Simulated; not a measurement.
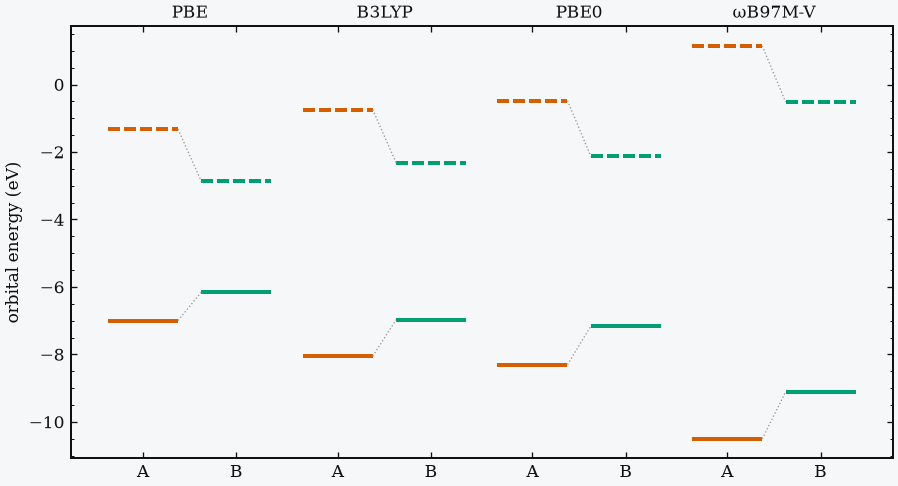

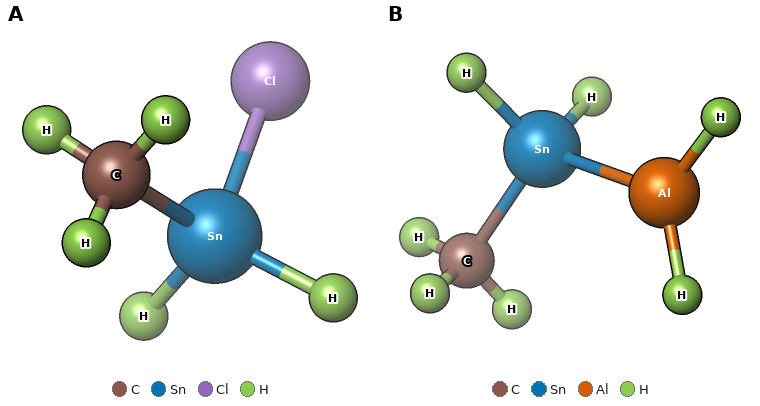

One change: A, CH₅ClSn (SMILES [CH3][SnH2][Cl]), becomes B, CH₇AlSn (SMILES [CH3][SnH2][AlH2]). Cl on Sn is replaced by AlH₂. HOMO (solid) and LUMO (dashed) computed in def2-TZVPP at PBE0-D4/def2-TZVP geometries, both minima by their frequencies, gas phase. Empty levels above zero depend strongly on the basis.

What does the change do to HOMO and LUMO?

PBE: the HOMO rises by 0.84 eV, the LUMO falls by 1.55 eV, and the separation goes from 5.67 to 3.28 eV. B3LYP: the HOMO rises by 1.08 eV, the LUMO falls by 1.57 eV, and the separation goes from 7.31 to 4.65 eV. PBE0: the HOMO rises by 1.15 eV, the LUMO falls by 1.65 eV, and the separation goes from 7.83 to 5.03 eV. ωB97M-V: the HOMO rises by 1.39 eV, the LUMO falls by 1.66 eV, and the separation goes from 11.65 to 8.59 eV.

Do the functionals agree on the effect?

They agree on the direction for both levels; the HOMO shift lies between 0.84 and 1.39 eV and the LUMO shift between −1.66 and −1.55 eV, while the separations themselves differ by up to 6.0 eV between functionals.

Note: core potentials past krypton; spin-orbit coupling is left out, and with Sn it can shift these values.
